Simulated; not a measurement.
**Vibrations at Cu_Zn-H in ZnSe (F-43m)**

Which modes are local to Cu_Zn-H in ZnSe (F-43m), and how do they shift with mass?

Method: plane-wave PAW DFT, r2SCAN; finite-displacement force constants among the atoms nearest to a defect, the others at rest.

## 1. The starting structure

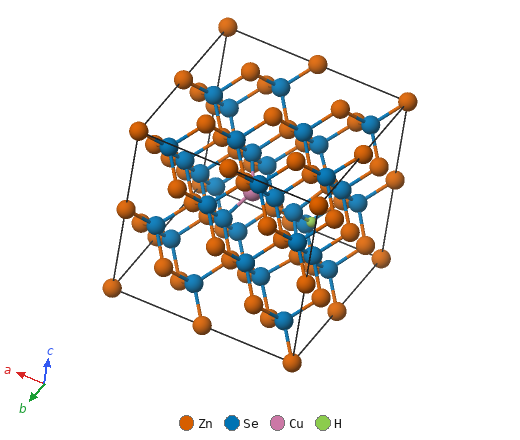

The starting structure, seen from a free direction (zinc orange, selenium blue, copper pink, hydrogen green). Bonds to atoms that aren't drawn are left out. Some periodic images of atoms are drawn too.

The cell holds 65 atoms: 31 Zn, 32 Se, 1 Cu and 1 H. Its edges and angles: a = 11.330 Å, b = 11.330 Å, c = 11.330 Å, α = 90.0°, β = 90.0°, γ = 90.0°. It derives from ZnSe (space group F-43m). Nearest the centre at fractional (0.500, 0.500, 0.500): Cu57 at 0.58 Å, Se53 at 2.45 Å, Se46 at 2.46 Å, Se31 at 2.46 Å, Se8 at 2.72 Å, Zn60 at 3.97 Å, Zn59 at 3.97 Å, Zn58 at 3.97 Å.

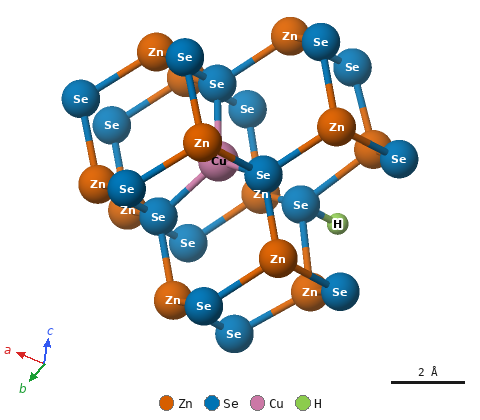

The atoms within 5 Å of the centre.

The cell's shortest repeat is 11.3 Å.

## 2. Vibrational modes, charge 0

Forces under small displacements give the force constants. A mode that lives on the defect needs only the atoms around it, at up to six displacements each.

The 5 atoms nearest to the defect's light atom are displaced in turn, the others stay at rest.

Input file phon.q0/input.yaml:

```yaml
crystal:
  lattice:
    - [11.33010997, 0.0, 0.0]
    - [0.0, 0.0, -11.33010997]
    - [0.0, 11.33010997, 0.0]
  atoms:
    - { symbol: Zn, position: [5.117853e-05, 0.00013711402, 0.00018300658] }
    - { symbol: Zn, position: [-1.90158e-06, 0.25094998814, 0.25096496586] }
    - { symbol: Zn, position: [0.25083053415, 0.0001420758, 0.25098921179] }
    - { symbol: Zn, position: [0.25082014276, 0.25093489438, 0.00010678803] }
    - { symbol: Se, position: [0.12345842173, 0.12359504156, 0.37711819187] }
    - { symbol: Se, position: [0.12341884351, 0.37705403967, 0.12354740724] }
    - { symbol: Se, position: [0.37695586556, 0.12354065808, 0.12356277325] }
    - { symbol: Se, position: [0.36153297649, 0.36160627369, 0.36174907944] }
    - { symbol: Zn, position: [-0.00219008848, -0.00209808218, 0.50103714232] }
    - { symbol: Zn, position: [-0.00077248113, 0.24954287976, 0.75140565613] }
    - { symbol: Zn, position: [0.24940325048, -0.00066929976, 0.75143040689] }
    - { symbol: Zn, position: [0.24315088294, 0.24326217893, 0.51286700247] }
    - { symbol: Se, position: [0.12545853656, 0.12559217475, 0.8761404926] }
    - { symbol: Se, position: [0.12369671539, 0.37703970362, 0.62804989543] }
    - { symbol: Se, position: [0.37692364545, 0.12379534072, 0.62806275286] }
    - { symbol: Se, position: [0.37537787655, 0.37549869143, 0.87564391314] }
    - { symbol: Zn, position: [-0.00222919658, 0.50101691406, -0.00205112502] }
    - { symbol: Zn, position: [-0.00076892794, 0.75140828438, 0.24955188] }
    - { symbol: Zn, position: [0.24309497913, 0.51277330313, 0.24321646215] }
    - { symbol: Zn, position: [0.24938981444, 0.75139195288, -0.00061841753] }
    - { symbol: Se, position: [0.12368817705, 0.6280042861, 0.37702703291] }
    - { symbol: Se, position: [0.12548756665, 0.87616003601, 0.1256424649] }
    - { symbol: Se, position: [0.37689210236, 0.6280245567, 0.12383681396] }
    - { symbol: Se, position: [0.37538358555, 0.87562236427, 0.37552436379] }
    - { symbol: Zn, position: [-0.00119003104, 0.5007140943, 0.50073294351] }
    - { symbol: Zn, position: [-0.00099443677, 0.74982668643, 0.74984610297] }
    - { symbol: Zn, position: [0.25155982707, 0.50251222498, 0.75150090116] }
    - { symbol: Zn, position: [0.25155736306, 0.75142991476, 0.50249885898] }
    - { symbol: Se, position: [0.12420929535, 0.62592777417, 0.87560039414] }
    - { symbol: Se, position: [0.12425260548, 0.87555680183, 0.62594505792] }
    - { symbol: Se, position: [0.37297904559, 0.62421690272, 0.6242464672] }
    - { symbol: Se, position: [0.374955262, 0.87442505771, 0.87446544661] }
    - { symbol: Zn, position: [0.50090368046, -0.0021187984, -0.0020659221] }
    - { symbol: Zn, position: [0.5126620757, 0.2432348005, 0.24324089367] }
    - { symbol: Zn, position: [0.75128734393, -0.00066898694, 0.24954879209] }
    - { symbol: Zn, position: [0.7512736288, 0.24953180068, -0.00060094465] }
    - { symbol: Se, position: [0.62791706208, 0.12382510928, 0.37704404578] }
    - { symbol: Se, position: [0.62790038393, 0.37702167456, 0.1238540731] }
    - { symbol: Se, position: [0.87602871628, 0.12558098927, 0.12562233951] }
    - { symbol: Se, position: [0.8755074892, 0.37549971798, 0.37552188427] }
    - { symbol: Zn, position: [0.50059017918, -0.0010646845, 0.50071549236] }
    - { symbol: Zn, position: [0.50238149929, 0.25167851526, 0.75151049889] }
    - { symbol: Zn, position: [0.74969350039, -0.00091115502, 0.74985891357] }
    - { symbol: Zn, position: [0.75135624446, 0.2516945655, 0.50253256151] }
    - { symbol: Se, position: [0.62582479039, 0.12433903391, 0.87560783685] }
    - { symbol: Se, position: [0.62412085147, 0.37306747033, 0.62427843714] }
    - { symbol: Se, position: [0.87544552744, 0.12433296429, 0.62596355592] }
    - { symbol: Se, position: [0.87431727942, 0.37506417771, 0.87447361389] }
    - { symbol: Zn, position: [0.50056224324, 0.50069026528, -0.00101605435] }
    - { symbol: Zn, position: [0.50237166843, 0.75140860664, 0.25172920215] }
    - { symbol: Zn, position: [0.75132583466, 0.50250477809, 0.25171782916] }
    - { symbol: Zn, position: [0.74968261897, 0.74982520723, -0.00085652212] }
    - { symbol: Se, position: [0.62405044972, 0.62415445178, 0.37316373072] }
    - { symbol: Se, position: [0.62579862219, 0.87555011063, 0.12440529183] }
    - { symbol: Se, position: [0.87542877357, 0.62594543798, 0.12438481952] }
    - { symbol: Se, position: [0.87431193346, 0.8744339393, 0.37511851565] }
    - { symbol: Cu, position: [0.52931286624, 0.52938663702, 0.52953488788] }
    - { symbol: Zn, position: [0.49743517171, 0.7479341619, 0.74798509743] }
    - { symbol: Zn, position: [0.74784767837, 0.49754622924, 0.74798116981] }
    - { symbol: Zn, position: [0.74780322084, 0.74791499121, 0.4975678836] }
    - { symbol: Se, position: [0.62499309564, 0.62509178649, 0.87397626059] }
    - { symbol: Se, position: [0.62497916153, 0.87393922401, 0.62512891817] }
    - { symbol: Se, position: [0.87382220322, 0.62511775049, 0.62514276163] }
    - { symbol: Se, position: [0.87518062851, 0.87529499533, 0.87533710228] }
    - { symbol: H, position: [0.28668203708, 0.28675676549, 0.2868783431] }
  host:
    repeats: [2, 2, 2]
    atoms:
      - { symbol: Zn, position: [0.0, 0.0, 0.0] }
      - { symbol: Zn, position: [0.0, 0.5, 0.5] }
      # ... 6 more atoms of the perfect host
basis:
  ecutwfc: 500
  xc_grid: 2
hamiltonian:
  xc: r2scan
kpoints:
  mp_grid: { grid: [1, 1, 1] }
scf:
  occupations: { method: fermi_dirac, width: 0.01 }
  max_iter: 100
output: {}
checkpoint:
  read: "../q0.relax_smeared.run"
  write: "../phon.q0.run"
  compress: false
  write_wavefunctions: false
  write_every: 100000
phonons:
  supercell: [1, 1, 1]
  displaced_sites: [7, 11, 18, 33, 64]
```

The run is started by

```
$ dft run input.yaml --threads 4 --pin off --max-ram 14131MiB --backend cpu --events-out ev --progress --plain --runs-dir out
```

Numbers of over 12 decimals in the logs are rounded to 6 here.

The program printed:

```text
[... repeated set-up lines and file paths are left out, and long positions are rounded to six places ...]
Warning: basis.xc_grid 2: finite-displacement phonons take 5 at the least, and a number is run as typed, so the frequencies can be off [figures from the program's tests cut]
Engine: dft, aarch64-unknown-linux-gnu
Pseudopotentials: kind: paw
Pseudopotential: Zn, paw, valence charge 12, recommended cutoff 500 eV (meta_gga), Zn.paw
Pseudopotential: Se, paw, valence charge 16, recommended cutoff 500 eV (meta_gga), Se.paw
Pseudopotential: Cu, paw, valence charge 19, recommended cutoff 500 eV (meta_gga), Cu.paw
Pseudopotential: H, paw, valence charge 1, recommended cutoff 500 eV (meta_gga), H.paw
Functional definition: r2SCAN
  parameter k0 = 0.174
  parameter k1 = 0.065
  parameter a1 = 4.9479
  exchange = r2scan_x(k0 = k0, k1 = k1, a1 = a1)
  correlation = r2scan_c
Crystal: 65 atoms, lattice volume = 1454.462 Å³
Basis set: ecut = 500 eV, 37073 PW (Γ), exchange–correlation on 180×180×180 points (8 copies of the dense FFT grid, shifted against one another)
Bands: 543, of which v1, the nominal top of the filled ones, is band 452 counted from 1 (451 counted from 0)
Symmetry: 1 space group operations
k-points: 1
Non-local potential: Zn, projectors of the file, l = 0: 2, l = 1: 2, l = 2: 3, l = 3: 1
Non-local potential: Se, projectors of the file, l = 0: 2, l = 1: 2, l = 2: 3, l = 3: 1
Non-local potential: Cu, projectors of the file, l = 0: 3, l = 1: 2, l = 2: 3, l = 3: 1
Non-local potential: H, projectors of the file, l = 0: 2, l = 1: 1
PAW form: soft (Blöchl's): semilocal exchange-correlation on the pseudo side does not see the compensation charge
PAW frozen core: Zn, regenerated for the run's functional (the file was generated under x = pbe(κ = 0.804, μ = 0.219515), c = pbe(β = 0.066725))
PAW frozen core: Se, regenerated for the run's functional (the file was generated under x = pbe(κ = 0.804, μ = 0.219515), c = pbe(β = 0.066725))
PAW frozen core: Cu, regenerated for the run's functional (the file was generated under x = pbe(κ = 0.804, μ = 0.219515), c = pbe(β = 0.066725))
PAW one-centre angular grid: Zn, 590 points (default); XC on 261 of its mesh's 2673 points in the sphere
PAW one-centre angular grid: Se, 590 points (default); XC on 160 Gauss nodes
PAW one-centre angular grid: Cu, 590 points (default); XC on 160 Gauss nodes
PAW one-centre angular grid: H, 302 points (default); XC on 160 Gauss nodes
Initial density: read from a saved state, or passed on in memory by an earlier SCF of this step, an earlier step, the calling program or the single point that the run made first
Initial wavefunctions: those read from a saved state, or passed on in memory by an earlier step or the calling program
Functional: x = r2scan, c = r2scan; τ floored in thin density (d = 2e-4 eV/Å³)
iter 1 solved again at ethr=2.57e-12 eV; its pass at ethr=3.10e-3 eV (dr2=2.32e-8 eV) is discarded
SCF iter   1: F=—  HF=-285093.248566 eV  |F-HF|=—  |Δ(HF+E_count)|=         —  Δρ=9.79e-7  dr2=2.32e-8  dr2_τ=2.80e-10  ethr=2.57e-12  ⟨swp⟩=2.0  Hψ=1934  notcnv=0
preconditioner: auto → Resta (q_TF=auto, 2.520 Å⁻¹)  ε∞=5.1  [insulator: Δε(μ)=1.465 eV  Ē_g=11.573 eV  σ=0.010 eV  W_gap=1.00  n_scr=388 (ndim 8)  ℏωp=23.4 eV  f_vac=0.122  D(μ)=0.00/eV (n_scr^D=0)  ε∞_Penn≈5.1]
SCF iter   2: F=—  HF=-285093.248566 eV  |F-HF|=—  |Δ(HF+E_count)|=   3.84e-9  Δρ=6.84e-7  dr2=1.24e-8  dr2_τ=1.71e-10  ethr=2.57e-12  ⟨swp⟩=2.0  Hψ=995  notcnv=0
SCF iter   3: F=—  HF=-285093.248566 eV  |F-HF|=—  |Δ(HF+E_count)|=   7.51e-9  Δρ=1.43e-6  dr2=2.01e-8  dr2_τ=1.51e-10  ethr=1.37e-12  ⟨swp⟩=3.0  Hψ=996  notcnv=0  recentre
SCF iter   4: F=—  HF=-285093.248566 eV  |F-HF|=—  |Δ(HF+E_count)|=   4.13e-9  Δρ=1.65e-7  dr2=3.80e-10  dr2_τ=1.39e-10  ethr=1.37e-12  ⟨swp⟩=2.0  Hψ=995  notcnv=0
[...]
SCF 8 converged in 5 iterations: F = -285093.248533 eV  dr2 = 4.43e-12
[...]
SCF 9 converged in 9 iterations: F = -285093.248551 eV  dr2 = 3.66e-12
[...]
SCF 10 converged in 6 iterations: F = -285093.248543 eV  dr2 = 3.55e-12
[...]
SCF 11 converged in 9 iterations: F = -285093.248538 eV  dr2 = 4.08e-12
[...]
SCF 12 converged in 6 iterations: F = -285093.248553 eV  dr2 = 4.08e-12
[...]
SCF 13 converged in 9 iterations: F = -285093.248546 eV  dr2 = 3.51e-12
[...]
SCF 14 converged in 5 iterations: F = -285093.248548 eV  dr2 = 1.70e-12
[...]
SCF 28 converged in 6 iterations: F = -285093.248553 eV  dr2 = 4.09e-12
[...]
SCF 29 converged in 9 iterations: F = -285093.248558 eV  dr2 = 3.66e-12
[...]
SCF 30 converged in 6 iterations: F = -285093.248537 eV  dr2 = 3.53e-12
[...]
SCF 31 converged in 9 iterations: F = -285093.248545 eV  dr2 = 3.54e-12
[...]
SCF 32 converged in 5 iterations: F = -285093.248549 eV  dr2 = 1.72e-12
SCF converged after 2 iterations
Free energy (F): -285093.248566 eV
Harris-Foulkes:  -285093.248566 eV  (|F-HF|=5.82e-11)
Internal energy: -285093.248566 eV  (E = F + TS)
E sigma→0 (E₀):  -285093.248566 eV
Fermi energy:    7.691940 eV
--- Per-component energies (eV) ---
  E_band       = -13282.350744
  E_kinetic    = 8180.614783
  E_local      = -144849.908680  (includes V_loc(G=0)·N_el)
  E_nonlocal   = 526.229486
  E_hartree    = 67206.209081
  E_xc         = -7081.067584
  E_vxc        = -5181.497062  (∫ρ·V_xc dr)
  E_paw        = -120656.407644  (= ΣΔE_a)
  E_vpaw       = -6634.943294  (= ΣTr[D̂ρ^β])
  E_aug_tail   = -0.008077  (compensation charges beyond the density's cutoff)
  E_vtau       = 264.743981  (kinetic-family band-sum trace: ∫τ·v_τ [+ j·A + Jᵃ·Aᵃ] dr)
  E_ewald      = -88356.474994
  E_core_change = -62.434937  (= ΣΔE_core)
  E_smearing   = -0.000000  (= −TS)
  E_closure    = -0.000000  (closes the sum)
  Σ components = -285093.248566   (vs F -285093.248566, Δ=0.00e0)
--- Forces (eV/Å), atoms counted from 1 ---
  atom   1  Zn    -0.00086423    -0.00053754    -0.00071356
  atom   2  Zn    -0.00317302     0.00397002    -0.00249171
  [... 5 atoms left out ...]
  atom   8  Se     0.00425834    -0.00118697    -0.00789323
  [... 22 atoms left out ...]
  atom  31  Se    -0.00532880     0.00360545    -0.00263674
  [... 12 atoms left out ...]
  atom  44  Zn    -0.00536922     0.00204435    -0.00464737
  [... 1 atom left out ...]
  atom  46  Se     0.00283535     0.00292283     0.00364219
  [... 4 atoms left out ...]
  atom  51  Zn    -0.00488620     0.00677098    -0.00246563
  [... 1 atom left out ...]
  atom  53  Se     0.00423634    -0.00532909    -0.00424589
  [... 3 atoms left out ...]
  atom  57  Cu    -0.00302810    -0.00317034     0.00286070
  atom  58  Zn    -0.00264958    -0.00619308     0.00542044
  atom  59  Zn    -0.00601634    -0.00537217     0.00286398
  atom  60  Zn    -0.00570888    -0.00277929     0.00476398
  [... 5 atoms left out ...]
  max |Σ_I F_I| component: 2.00e-4 eV/Å
--- Band table (eV) ---
  k-point 0: bands = ["-107.7091", "-63.6044", "-63.5495", "-63.5493", [... 535 left out ...] "14.2025", "14.3109", "14.3241", "14.3242"]
--- Phonons: 30 displaced members + reference (amplitude 0.0025 Å, Σ member SCF iterations 211) ---
  symmetry images taken by strict's conditions (phonons.symmetry_images: auto; settled by no image being taken that strict refuses)
  force constants formed among 5 of 65 sites (Se 7, Zn 11, Zn 18, Zn 33, H 64); the other 60 at rest. The modes move the named sites alone.
  the frequencies, the zero-point energy and the sums are of the block with the acoustic sum rule laid on its rows. Row sums over every site: 5.5e-3 eV/Å² at the most
  transpose residual: 6.3e-5 eV/Å²
  largest component of a force at the reference: 7.9e-3 eV/Å on a named site, 7.0e-3 eV/Å on a site at rest
  frequencies among the named sites at Γ of the cell (cm⁻¹): 83.11 86.68 86.74 148.69 153.92 154.10 161.87 161.99 174.63 176.07 182.92 182.98 483.76 484.39 2359.31
  unstable modes among the named sites: 0
  frequencies as built, with no sum rule (cm⁻¹): 83.13 86.65 86.71 148.70 153.94 154.11 161.85 161.97 174.58 176.10 182.95 183.00 483.82 484.46 2359.29
  zero-point energy: 0.314992 eV/cell   skipped modes (ω ≤ 0): 0
  not written: the harmonic force-constant file, the file of eigenvectors (these modes' are written with the force constants), the density of states and the dispersion, which are of every site
```

Wall time 24 min (4 threads of Arm Neoverse V1, shared host); peak memory 3.4 GiB.

Frequencies (cm⁻¹): 83, 87, 87, 149, 154, 154, 162, 162, 175, 176, 183, 183, 484, 484, 2359.

The highest modes, neighbours within 0.3 cm⁻¹ together, with the atoms that hold the largest share of the mass-weighted motion:

```csv
mode (cm⁻¹),modes,mostly on,share
2359,1,H65,0.99
484,1,H65,0.98
484,1,H65,0.98
183,2,3 Zn atoms,0.92
176,1,3 Zn atoms,1.00
175,1,3 Zn atoms,1.00
162,2,3 Zn atoms,0.75
154,2,Se8 and 3 Zn,1.00
149,1,3 Zn atoms,0.97
```

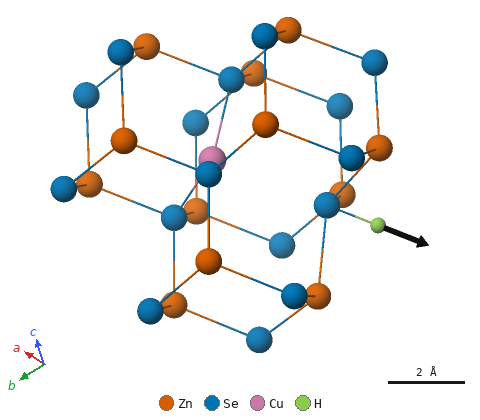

Displacements in the mode at 2359 cm⁻¹; arrows are exaggerated.

The same force constants with one atom's mass changed (harmonic; one of equivalent atoms and modes; a selection: the three modes with most weight on each atom were tried, and rows pass where the shift fits the atom's share). 0.113 u is the muon, whose zero-point motion makes the harmonic value poor.

```csv
atom,mass (u),new mass (u),mode (cm⁻¹),with the new mass (cm⁻¹),old over new
H65,1.008,0.113,2359,6998,0.337
H65,1.008,0.113,484,1433,0.338
H65,1.008,0.113,484,1431,0.338
H65,1.008,2.014,2359,1679,1.405
H65,1.008,2.014,484,346,1.399
H65,1.008,3.016,2359,1380,1.710
H65,1.008,3.016,484,287,1.690
H65,1.008,3.016,484,286,1.690
```

## 3. Results

* atoms displaced: 5
* highest modes: 2359, 484, 484, 183 (2 modes) cm⁻¹
* highest mode lies on: H65, share 0.99

The highest mode among the displaced atoms lies at 2359 cm⁻¹, with a share of 0.99 on H65. More than 3 % above the host's highest zone-centre mode (241 cm⁻¹, from a linear-response run of the host's unit cell, which may be at another functional or a lower cutoff, so it is good to some per cent) lie 2359 cm⁻¹ (H65), 484 cm⁻¹ (H65), 484 cm⁻¹ (H65). A mode above the host's spectrum can't spread into the crystal, and holding atoms can only lower the highest mode, so that one is local unless the host has higher modes off the zone centre. In the relaxed cell the nearest neighbours of H65 are Se8 at 1.47 Å, Zn12 at 2.65 Å and Zn34 at 2.65 Å. Deuterium moves the 2359 cm⁻¹ mode to 1679 cm⁻¹, a ratio of 1.405 against √2 = 1.414 for a hydrogen on a fixed wall. These values are harmonic: anharmonicity lowers a free stretch of hydrogen by some per cent, and for hydrogen in a short hydrogen bond or a bridge it is much larger. Limits: harmonic modes at zero temperature, the far atoms held, one cell of 65 atoms sampled at the zone centre, and r2SCAN's own bond lengths, which move frequencies by a few per cent. The run warns that the grid of the exchange–correlation energy is coarse for finite displacements.

[Logs are printed without paths, hosts, clocks, repeated set-up lines and the standing remarks that a program may print on its own settings, such as how far it seeks lower states.]

[Hosts, paths, dates, database ids (printed as entryN), source tags and the programs' standing remarks are cut or masked in the printed files.]

[For some hosts the program warned that the k-mesh of the response run may be too coarse for force constants and the static dielectric constant; such warnings are not shown here.]
